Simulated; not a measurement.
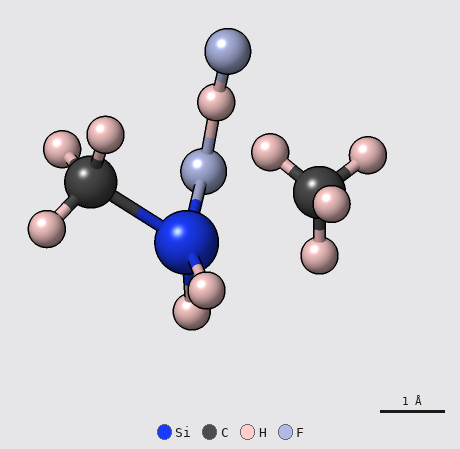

C$_{2}$H$_{10}$F$_{2}$Si (started from a transition state, displaced along its imaginary mode), before the relaxation. A ball-and-stick model, seen at a tilt.

These are results of RKS PBE0-D4/def2-TZVP, not measurements.

Input
```yaml
crystal:
  periodic: [false, false, false]
  atoms:
    - {symbol: Si, position_ang: [-0.634150, 0.434801, -0.518840]}
    - {symbol: C, position_ang: [0.490908, -1.518328, -0.714352]}
    - {symbol: H, position_ang: [-1.794534, -0.536912, -0.657195]}
    - {symbol: H, position_ang: [-0.664857, 1.119309, -1.825637]}
    - {symbol: C, position_ang: [-0.966035, 1.192454, 1.117753]}
    - {symbol: H, position_ang: [1.607901, 0.480432, 0.472099]}
    - {symbol: F, position_ang: [1.168651, 1.088472, -0.498218]}
    - {symbol: H, position_ang: [0.660475, -0.896891, 0.058296]}
    - {symbol: F, position_ang: [1.806123, -0.137666, 1.272145]}
    - {symbol: H, position_ang: [1.522936, -1.831294, -0.867214]}
    - {symbol: H, position_ang: [-0.210706, -2.313748, -0.464405]}
    - {symbol: H, position_ang: [0.195402, -1.074855, -1.704559]}
    - {symbol: H, position_ang: [-2.008678, 1.526127, 1.078916]}
    - {symbol: H, position_ang: [-0.291843, 2.021061, 1.334243]}
    - {symbol: H, position_ang: [-0.881694, 0.447038, 1.916968]}
basis:
  gaussian: {orbitals: def2-TZVP}
hamiltonian: {xc: pbe0, dispersion: d4}
relax: {f_tol: 0.005, max_steps: 200}
```

Launched with:
```bash
dft run in.yaml --threads 8 --pin off --events-out ev --progress --plain --max-ram 19148MiB
```

Q: What does the optimiser find from here?

A: After 43 accepted moves (47 points after the start) the energy has fallen by 2.671 eV. The largest force component goes from 4.1 to 0.0011 eV/Å. The line search rejected the trial steps at points 9, 18, 19, 22 of the run, counted from 0. The forces were under the threshold at step 20 (counted from 0), but the run went on from there. The atom that moves furthest after the best rigid fit is H4 (1.84 Å). Largest moves by element: H 1.84 Å, F 1.02 Å, Si 0.98 Å, C 0.82 Å. Among the contacts that change: Si1–H8 1.945 → 3.864 Å, Si1–C2 2.262 → 3.940 Å, Si1–H12 2.091 → 3.559 Å, H6–F7 1.226 → 1.750 Å. Among the angles between lasting bonds that change: H3–Si1–F7 159.5° → 106.1°, H4–Si1–F7 82.6° → 105.8°, C5–Si1–F7 91.1° → 108.4°. Cost: 3.1 min on 8 threads of Intel Xeon @ 2.50GHz, with other jobs on the host.

Final geometry:

```xyz
15

Si   -0.8573    1.3650   -0.7484
C     0.6711   -2.2477   -0.3835
H    -1.4793    0.3454   -1.6250
H    -1.2783    2.7253   -1.1606
C    -1.1438    1.0436    1.0480
H     1.9177    0.8860    0.1984
F     0.7433    1.2914   -1.0336
H     1.2631   -1.6790    0.3331
F     2.3678    0.6604    0.9807
H     1.0706   -3.2584   -0.4615
H    -0.3667   -2.2991   -0.0527
H     0.7186   -1.7666   -1.3605
H    -2.2130    1.1045    1.2703
H    -0.6238    1.7793    1.6654
H    -0.7901    0.0499    1.3298
```

After the run, drawn alike:

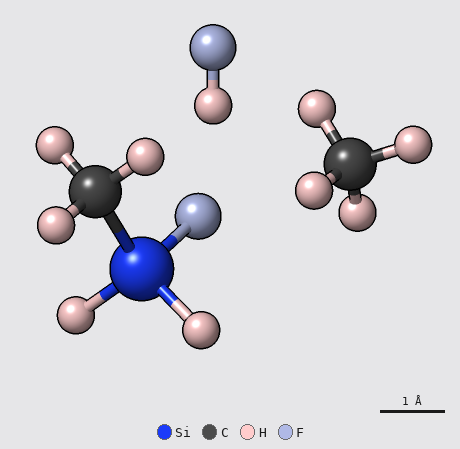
